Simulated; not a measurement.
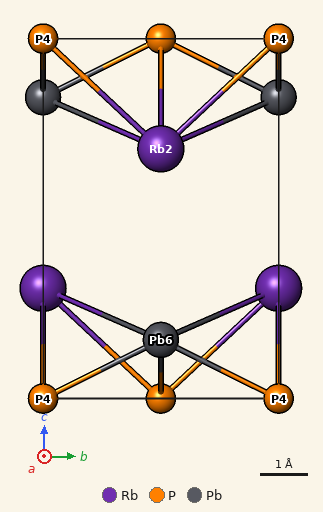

This is the input geometry for a relaxation of solid RbPPb (built on the LiBeP-129 type type). A ball-and-stick model of the cell of the calculation, seen along the a axis.

All numbers below come from DFT, r2SCAN+rVV10, plane waves, PAW.

The input:
```yaml
crystal:
  lattice:
    - [5.092385404, 0.0, 0.0]
    - [0.0, 5.092385404, 0.0]
    - [0.0, 0.0, 7.7806979671]
  atoms:
    - { symbol: Rb, position: [0.5, 0.0, 0.3062682696] }
    - { symbol: Rb, position: [0.0, 0.5, 0.6937317304] }
    - { symbol: P, position: [0.5, 0.5, 0.0] }
    - { symbol: P, position: [0.0, 0.0, 0.0] }
    - { symbol: Pb, position: [0.5, 0.0, 0.8371062091] }
    - { symbol: Pb, position: [0.0, 0.5, 0.1628937909] }
kpoints:
  mp_grid: { grid: [4, 4, 4] }
hamiltonian:
  xc: r2scan
  dispersion: rvv10
scf:
  occupations: { method: fermi_dirac, width: 0.03 }
relax:
  f_tol: 0.01
  cell: {}
  max_steps: 120
```

Launched with:
```bash
dft run input.yaml --threads 2 --pin off --max-ram 2211MiB --backend cpu --events-out ev --progress --plain --runs-dir out
```

Question: Where does the relaxation end?

Answer: The largest moves relative to the cell, 0.019 Å, are those of Pb5 and Pb6. Pb6 goes along +c. Largest moves by element: Pb 0.019 Å, Rb 0.014 Å. P stays in place. Cell: a = b 5.092 → 5.120 Å (+0.5 %), c 7.781 → 7.722 Å (−0.8 %). Volume +0.3 %. Some distances before and after: P3–Pb5 2.844 → 2.861 Å, Rb1–Pb6 3.770 → 3.785 Å, Rb1–P3 3.487 → 3.495 Å, Rb1–Pb5 3.650 → 3.656 Å. The space group stays P4/nmm (No. 129). Over 3 accepted moves (4 points after the start) the energy falls by 1.0 meV per atom. The largest force component goes from 0.12 to 0.0065 eV/Å. Pressure: 0.40 GPa at the start and −0.02 GPa at the end. The SCF was repeated once at an unchanged geometry on a basis and grid sized afresh for the cell, which shifted the energy by less than 0.05 meV per atom at most. The run took 38 s on 2 threads of AMD EPYC 9R45 96-Core Processor (Zen 5), with other jobs on the host, peak memory 1.2 GiB.

Final geometry:

```
Rb P Pb
1.0
     5.12037    0.00000    0.00000
     0.00000    5.12037    0.00000
     0.00000    0.00000    7.72176
Rb P Pb
2 2 2
Direct
  0.50000 0.00000 0.30811
  0.00000 0.50000 0.69189
  0.50000 0.50000 0.00000
  0.00000 0.00000 0.00000
  0.50000 0.00000 0.83469
  0.00000 0.50000 0.16531
```
